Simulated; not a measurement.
A series of calculations on AlNH₅Cl

## 1. Relaxation

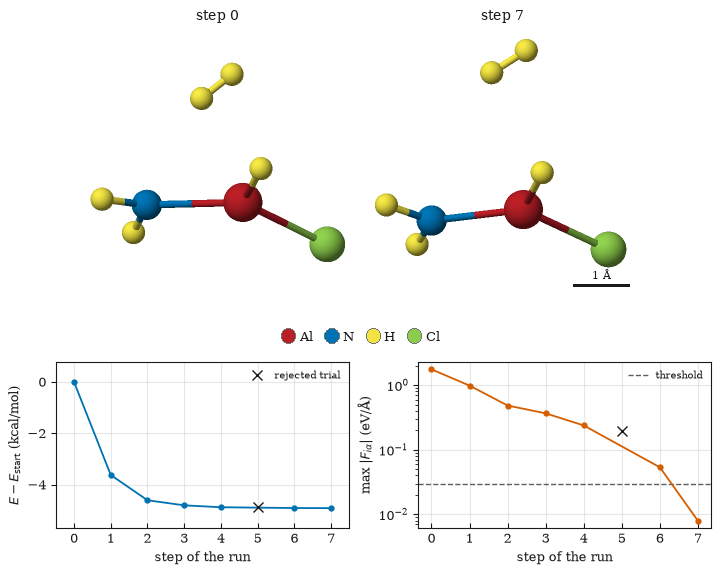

First and last geometry of a relaxation of AlNH5Cl, with the history of the run. The picture is a ball-and-stick view, seen at a tilt.

The run was meant to prepare an end point of a later path (reaction) calculation, from a guessed geometry; whether the relaxed structure still is that end point isn't judged here.

Level of theory: RKS PBE0-D4/6-31G* in the program. Settings: no spin polarisation; force threshold 0.03 eV/Å; at most 50 steps.

Question: What do the curves and the structures tell?

Answer: It converged. An H atom moves most after the best rigid fit: 0.52 Å. By element the largest moves are H 0.52 Å, N 0.31 Å, Al 0.16 Å, Cl 0.12 Å. Among the contacts that change: Al–N 1.861 → 1.767 Å, H–H 0.715 → 0.745 Å, Al–Cl 2.102 → 2.109 Å. Among the angles between lasting bonds that change: Al–N–H 122.2° → 124.9°. The energy falls by 4.92 kcal/mol in 6 accepted moves (7 points after the start). The largest force component goes from 1.8 to 0.008 eV/Å. The line search rejected the trial step at point 5 of the run, counted from 0. Cost: 22 s on 1 thread of Arm Neoverse V1, on a shared host, peak memory 0.13 GiB.

Limits of the set-up: the start holds two separate molecules, 2.3 Å apart at their closest, whose relative position is a soft coordinate.

## 2. Relaxation

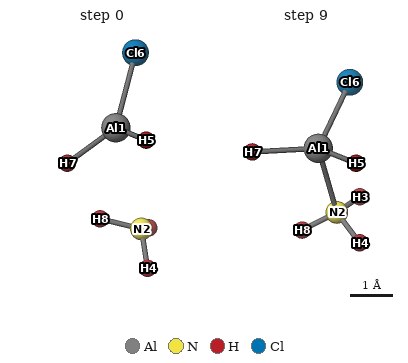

The structure of AlNH5Cl before (left) and after (right) a relaxation, at one scale.

A ball-and-stick model, seen from a free direction.

The run was meant to prepare an end point of a later path (reaction) calculation, from a guessed geometry; whether the relaxed structure still is that end point isn't judged here.

The calculation used an electronic-structure code, RKS PBE0-D4/6-31G*. Settings: no spin polarisation; force threshold 0.03 eV/Å; at most 50 steps.

Describe what moved and what it gained.

The energy falls by 124.6 kJ/mol in 8 accepted moves (9 points after the start). Largest force component: 0.9 eV/Å at the start, 0.027 eV/Å at the end. The line search rejected the trial step at point 7 of the run, counted from 0. The atom that moves furthest after the best rigid fit is Cl6 (0.93 Å). By element the largest moves are Cl 0.93 Å, H 0.90 Å, Al 0.57 Å, N 0.51 Å. Some distances before and after: Al1–N2 3.099 → 2.064 Å, Al1–Cl6 2.112 → 2.160 Å, Al1–H7 1.571 → 1.597 Å, N2–H8 1.037 → 1.019 Å. New bonds form, among them: Al1–N2 (3.10 → 2.06 Å). Bond angles that change, for instance: H5–Al1–H7 125.1° → 121.7°, H5–Al1–Cl6 117.4° → 114.8°.

## 3. Path

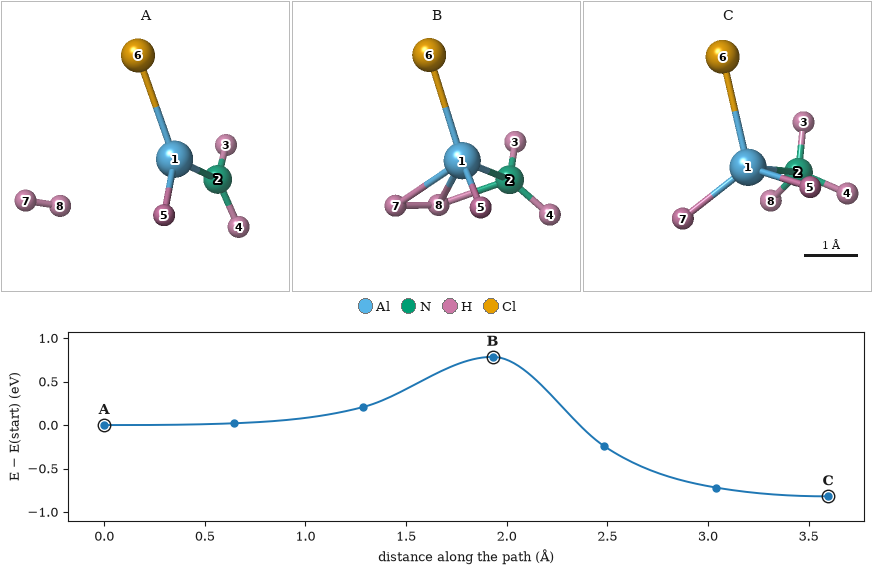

A search for the minimum-energy path of AlNH₅Cl, made up at the start of AlNH3Cl and H2 by the nudged elastic band. Images are numbered from 0 (start) to 6 (end). Frames A to C are images 0, 3, 6. A ball-and-stick model, seen from a free direction.

All numbers below come from an electronic-structure code, RKS PBE0-D4/6-31G*. Settings: 5 movable images; climbing image; force threshold 0.03 eV/Å; iteration limit 60; starting path through a guess of the saddle point.

> Describe the mechanism and the energy profile.

Breaking: H7–H8 (0.75 → 0.99 at the top → 2.84 Å). Forming: Al1–H7 (3.31 → 1.82 at the top → 1.60 Å), N2–H8 (3.06 → 1.44 at the top → 1.02 Å). Forward barrier 0.78 eV, backward barrier 1.60 eV, with image 3 at the top; the reaction energy is −0.82 eV. The band converged in 13 iterations, with a climbing image at the top. At the top, the vibrational analysis gives one imaginary mode (1278i cm⁻¹), as a transition state must have.

Limits of the set-up: the start holds two separate molecules, 3.0 Å apart at their closest, whose relative position is a soft coordinate.

The run took 2.7 min on 1 thread of Arm Neoverse V1, with other jobs on the host, peak memory 0.12 GiB.
